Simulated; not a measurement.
# C2H9NOSi: single point in a Gaussian basis in Python

A script is to give a single point in a Gaussian basis; the system is C2H9NOSi. SMILES: CC[SiH](N)O.

All numbers are computed with an electronic-structure code through its Python package. Level of theory: LC-ωPBE/cc-pVDZ.

**1. The structure**

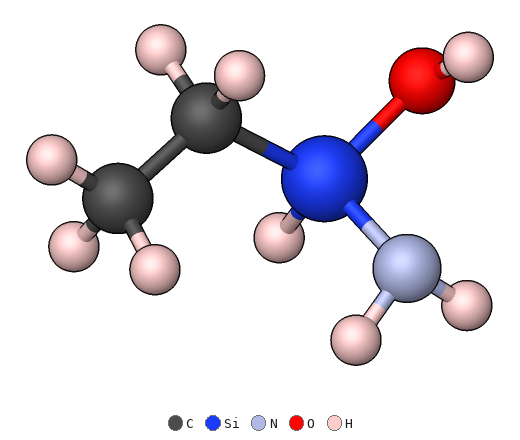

The structure that the script starts from, seen from a chosen angle (carbon dark grey, silicon blue, nitrogen light blue, oxygen red, hydrogen pink).

No structure file is read: the coordinates are typed or built in the script.

**2. The script**

Input file energy_c2h9nosi.py:

```python
'''Single point of C2H9NOSi in a Gaussian basis.'''

import json

import dft as az
from ase import Atoms
import numpy as np

BASIS = 'cc-pVDZ'
FUNCTIONAL = 'lc_wpbe'

atoms = Atoms(['C', 'C', 'Si', 'N', 'O', 'H', 'H', 'H', 'H', 'H', 'H', 'H', 'H', 'H'], positions=[
    (-1.1065, 0.1363, 1.535),
    (0.0621, -0.5313, 0.9502),
    (0.7694, 0.2223, -0.5944),
    (-0.1965, 0.1713, -1.8906),
    (2.0987, -0.6125, -1.1978),
    (-0.9259, 1.2344, 1.7898),
    (-1.9579, 0.1943, 0.8119),
    (-1.4605, -0.3142, 2.421),
    (-0.1999, -1.5537, 0.7859),
    (0.8411, -0.5594, 1.7513),
    (1.1377, 1.6406, -0.3738),
    (-1.0571, 0.7562, -1.6692),
    (0.1364, 0.622, -2.7023),
    (1.8461, -1.4356, -1.588),
])
system = az.Crystal.molecule_from_ase(atoms)

base = (
    system.calculation()
    .basis(gaussian=BASIS)
    .functional(FUNCTIONAL)
    .scf(lower_state_search='light')
    .forces()
)
outcome = base.run(threads=1, backend='cpu')
r = outcome.report

for key in ('converged', 'free_energy_ev', 'reference_energy_ev', 'n_frozen', 'n_occupied', 'n_virtual'):
    print(f'{key:22s} {r[key]}')

symbols = [site.symbol for site in system.cartesian_sites]
forces = np.array(r['forces_ev_ang'])
print('largest force', round(float(np.linalg.norm(forces, axis=1).max()), 4), 'eV/A, rms', round(float(np.sqrt((forces ** 2).mean())), 4))

charges = r['charge_distribution']
dipole = np.array(charges['dipole_moment_e_ang']) * 4.803205
print('dipole (D): {:.3f} {:.3f} {:.3f}, length {:.3f}'.format(*dipole, np.linalg.norm(dipole)))
print('atom  Mulliken   Lowdin')
for symbol, m, l in zip(symbols, charges['mulliken_charges_e'], charges['lowdin_charges_e']):
    print(f'{symbol:4s} {m:9.3f} {l:8.3f}')
with open('c2h9nosi.json', 'w') as handle:
    json.dump({k: r[k] for k in ('free_energy_ev', 'reference_energy_ev', 'n_occupied', 'n_virtual')}, handle, indent=1)
```

**3. The calls as engine input**

The package turns the script's settings into the engine's input:

```yaml
crystal:
  periodic: [false, false, false]
  atoms:
    - { symbol: C, position_ang: [-1.1065, 0.1363, 1.535] }
    - { symbol: C, position_ang: [0.0621, -0.5313, 0.9502] }
    - { symbol: Si, position_ang: [0.7694, 0.2223, -0.5944] }
    - { symbol: "N", position_ang: [-0.1965, 0.1713, -1.8906] }
    - { symbol: O, position_ang: [2.0987, -0.6125, -1.1978] }
    - { symbol: H, position_ang: [-0.9259, 1.2344, 1.7898] }
    - { symbol: H, position_ang: [-1.9579, 0.1943, 0.8119] }
    - { symbol: H, position_ang: [-1.4605, -0.3142, 2.421] }
    - { symbol: H, position_ang: [-0.1999, -1.5537, 0.7859] }
    - { symbol: H, position_ang: [0.8411, -0.5594, 1.7513] }
    - { symbol: H, position_ang: [1.1377, 1.6406, -0.3738] }
    - { symbol: H, position_ang: [-1.0571, 0.7562, -1.6692] }
    - { symbol: H, position_ang: [0.1364, 0.622, -2.7023] }
    - { symbol: H, position_ang: [1.8461, -1.4356, -1.588] }
basis:
  gaussian:
    orbitals: cc-pVDZ
hamiltonian:
  xc: lc_wpbe
scf:
  lower_state_search: light
output:
  forces: true
```

**4. Launch**

The run is started by

```bash
python energy_c2h9nosi.py
```

Output:

```text
converged              True
free_energy_ev         -13630.9985186589
reference_energy_ev    -13630.9985186589
n_frozen               0
n_occupied             [25, 25]
n_virtual              [94, 94]
largest force 6.1382 eV/A, rms 1.4377
dipole (D): -1.896 -0.017 -0.108, length 1.899
atom  Mulliken   Lowdin
C       -0.099   -0.034
C       -0.237   -0.109
Si       0.460   -0.150
N       -0.219    0.161
O       -0.347    0.153
H        0.046    0.032
H        0.036    0.020
H        0.035   -0.002
H        0.045    0.020
H        0.059    0.043
H       -0.122   -0.080
H        0.100    0.032
H        0.093   -0.021
H        0.148   -0.065
```

It took 5.6 s on 1 thread of Arm Neoverse V2, shared host; peak memory 0.29 GiB.

c2h9nosi.json, as written:

```json
{
 "free_energy_ev": -13630.9985186589,
 "reference_energy_ev": -13630.9985186589,
 "n_occupied": [
  25,
  25
 ],
 "n_virtual": [
  94,
  94
 ]
}
```

Lines on the test bed's own set-up are left out of the output.

**5. Size and end state of the run**

The report of the run holds:

| item | value |
| --- | --- |
| SCF cycles in all | 18 |
| orbitals | 119 |
| total energy (eV) | -13630.99852 |

**6. Summary of results**

| quantity | value |
| --- | --- |
| total energy | -13630.9985 eV |
| largest force | 6.138 eV/Å |
| dipole moment | 1.90 D |

Forces reach 6.14 eV/Å, so the atoms aren't at rest. The geometry is a force-field or estimated start, not a minimum of this method, and the basis set is short of its limit. The Löwdin charges here are taken after orthogonalising the functions within each atom; they differ from plain Löwdin charges, and their signs can be unphysical.
